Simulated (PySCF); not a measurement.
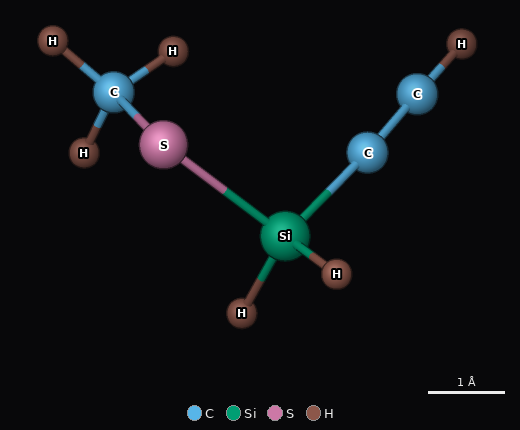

C$_{3}$H$_{6}$SSi, before the relaxation. A ball-and-stick model, seen at a tilt.

The start comes from GFN2-xTB.

These are results of PySCF 2.14.0, density-fitted response routines, PBE0-D3(BJ)/def2-SVP geometry optimisation, gas phase, not measurements.

```xyz
11

C     2.0363    1.4624   -0.4805
C     1.5885    0.4129   -0.0991
Si    0.8022   -1.1475    0.5041
S    -1.1362   -0.6373    1.2920
C    -1.8541    0.2019   -0.1542
H     2.4455    2.3730   -0.8141
H     1.5114   -1.7162    1.6363
H     0.6169   -2.0419   -0.6378
H    -1.2229    1.0390   -0.4371
H    -1.9467   -0.4998   -0.9778
H    -2.8356    0.5563    0.1423
```

What does the optimiser find from here?

Answer. The largest move after the best rigid fit is that of H6, 0.16 Å. Largest moves by element: H 0.16 Å, C 0.10 Å, Si 0.07 Å, S 0.03 Å. Near-neighbour distances that change, for instance: Si3–H7 1.452 → 1.488 Å, Si3–H8 1.462 → 1.493 Å, C1–H6 1.053 → 1.076 Å, Si3–S4 2.154 → 2.135 Å. Among the angles between lasting bonds that change: H7–Si3–H8 115.5° → 110.7°, S4–Si3–H8 108.5° → 111.6°, C2–Si3–S4 107.6° → 110.5°. Over 6 geometry steps the energy falls by 8.28 kJ/mol. Largest force component: 1.6 eV/Å at the start, 0.011 eV/Å at the end.

Final geometry:

```xyz
11

C     2.1312    1.4610   -0.4736
C     1.6084    0.4349   -0.0787
Si    0.7670   -1.0891    0.5046
S    -1.1535   -0.6220    1.3128
C    -1.9081    0.1719   -0.1437
H     2.6012    2.3653   -0.8184
H     1.5394   -1.7177    1.6106
H     0.6617   -2.0168   -0.6605
H    -1.3203    1.0427   -0.4668
H    -2.0154   -0.5372   -0.9769
H    -2.9063    0.5098    0.1649
```

After the run, drawn alike:

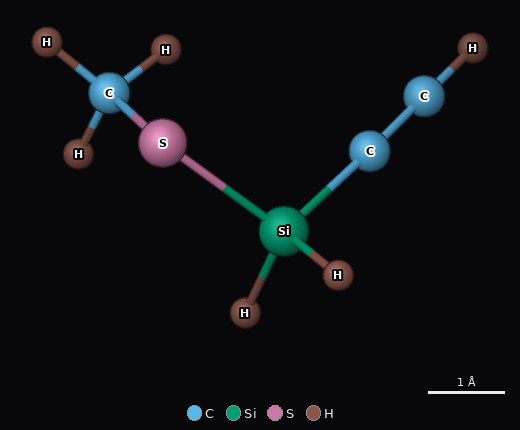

Run time: the PBE0-D3(BJ)/def2-SVP geometry optimisation behind this (11 atoms in its input) took 28 s of wall time on one thread (processor not recorded).
